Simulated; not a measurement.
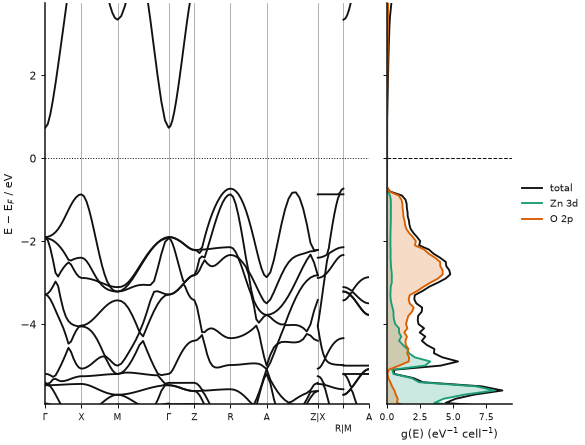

Band structure and density of states. Energies are counted from the Fermi level. The partial curves are projected on Löwdin-orthogonalised atomic shells.

Q: What lattice type does the k path imply?

A: A primitive tetragonal lattice: the path Γ–X–M–Γ–Z–R–A–Z|X–R|M–A runs through the special points of its Brillouin zone.

System: MgZnO$_{2}$, space group P4/mmm, 4 atoms in the cell.

```cif
data_structure
_symmetry_space_group_name_H-M 'P 1'
_symmetry_Int_Tables_number 1
_cell_length_a 3.0397
_cell_length_b 3.0397
_cell_length_c 4.2877
_cell_angle_alpha 90.000
_cell_angle_beta 90.000
_cell_angle_gamma 90.000
_cell_volume 39.62
loop_
_atom_site_label
_atom_site_type_symbol
_atom_site_fract_x
_atom_site_fract_y
_atom_site_fract_z
_atom_site_occupancy
Mg1 Mg 0.50000 0.50000 0.50000 1
Zn1 Zn 0.00000 0.00000 0.00000 1
O1 O 0.00000 0.00000 0.50000 1
O2 O 0.50000 0.50000 0.00000 1
```

Computed with an electronic-structure code: DFT PBE, scalar-relativistic, plane waves, PAW, no spin polarisation, 10×10×6 k mesh, 420 eV cutoff, Gaussian smearing of 0.02 eV.

Q: Metal, semiconductor or insulator, and what is the gap?

A: The material is gapped. The gap along this path is 1.47 eV and indirect, from the valence-band top at R to the conduction-band bottom at Γ; the smallest direct gap is 2.63 eV, at Γ.

Q: Where is the tallest peak in the window, and which states make it?

A: The tallest peak in the window is at −5.6 eV; by projected weight it is Zn 3d almost alone.

Q: What are the direct gaps at Γ and M?

A: The direct gaps are 2.63 eV at Γ and 6.45 eV at M.

Q: How many bands meet at the valence-band top?

A: The top valence level at R is a single band, not degenerate (spin aside). The next level lies only 0.14 eV lower.

The structure is an invented one, so it need not be a known or stable phase.

Time and hardware: the PBE single point behind this (4 atoms in its input) took 34 s (wall time) on one thread of Intel Xeon Platinum 8488C (Sapphire Rapids), with a peak memory of 0.44 GiB. Command: `dft run input.yaml --threads 1 --pin off --max-ram 3072MiB --backend cpu --events-out ev --progress --plain --runs-dir out`. The host was shared, so the time is rough. The program was a development build.
